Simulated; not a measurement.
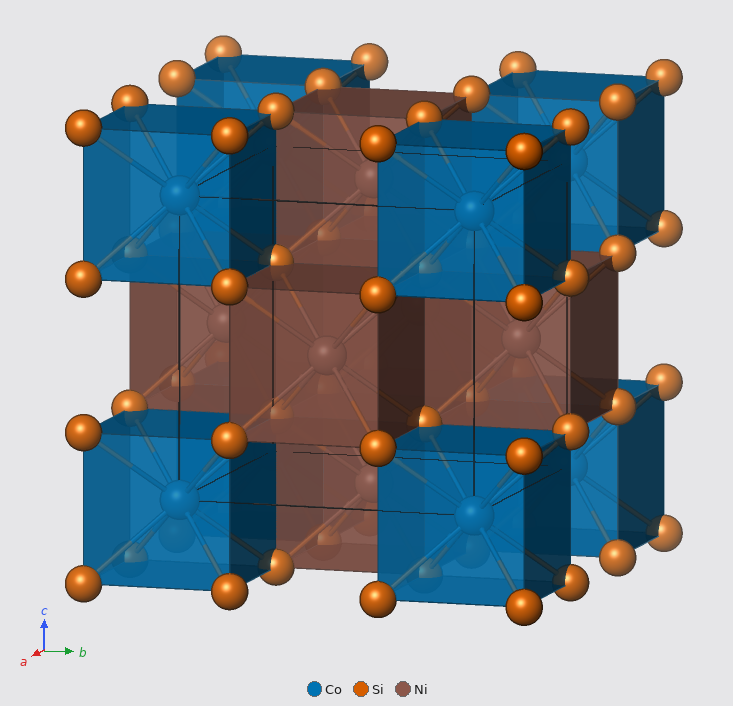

Shown here is a polyhedral view of the crystal, taken slightly off an axis. The conventional unit cell is outlined; an atom on or near a face, edge or corner is repeated at each equivalent position. Some neighbours outside the box are added.

CoSi$_{8}$Ni$_{3}$, space group Pm-3m (No. 221), a = 5.410 Å, b = 5.410 Å, c = 5.410 Å, α = 90.00°, β = 90.00°, γ = 90.00°. Its origin is a structure type filled with these elements by a generator (whether the compound takes this form wasn't checked). Earlier steps of the study, as a rule a relaxation of our own, may have changed the cell and positions, so they can lie some per cent off the listed ones. It went into a calculation with the program.

This one geometry was computed with an electronic-structure code (DFT, plane waves, PAW) at three levels of theory: PBE, LDA and r2SCAN.

> Which level gives the highest pressure at this volume, and what does that say about its equilibrium volume?

Highest: PBE (0.0 GPa), which points to the largest equilibrium volume. Lowest, with the smallest volume: LDA (-8.1 GPa). Levels within 0.5 GPa of each other can't be told apart.

> How does the band gap change with the level of theory?

All levels give a metal.

> Collect the results in a table.

| level | cutoff (eV) | k-mesh of the run's cell | gap (eV) | pressure (GPa) |
| --- | --- | --- | --- | --- |
| PBE | 420 | 8×8×8 | metal | 0.0 |
| LDA | 420 | 8×8×8 | metal | -8.1 |
| r2SCAN | 500 | 8×8×8 | metal | -5.4 |

Gaps are taken on the k-mesh, the band path or extra points of each run.

Wall-clock times with 12 atoms in the input: PBE single point, 30 s; LDA single point, 30 s; r2SCAN single point, 50 s. They ran on 4 threads of Arm Neoverse V1. Launch command: `dft run input.yaml --threads 4 --pin off --max-ram 8192MiB --backend cpu --events-out ev --progress --plain --runs-dir out`. The times give a sense of scale, and aren't a controlled comparison. The hosts were shared, and the program was a development build.
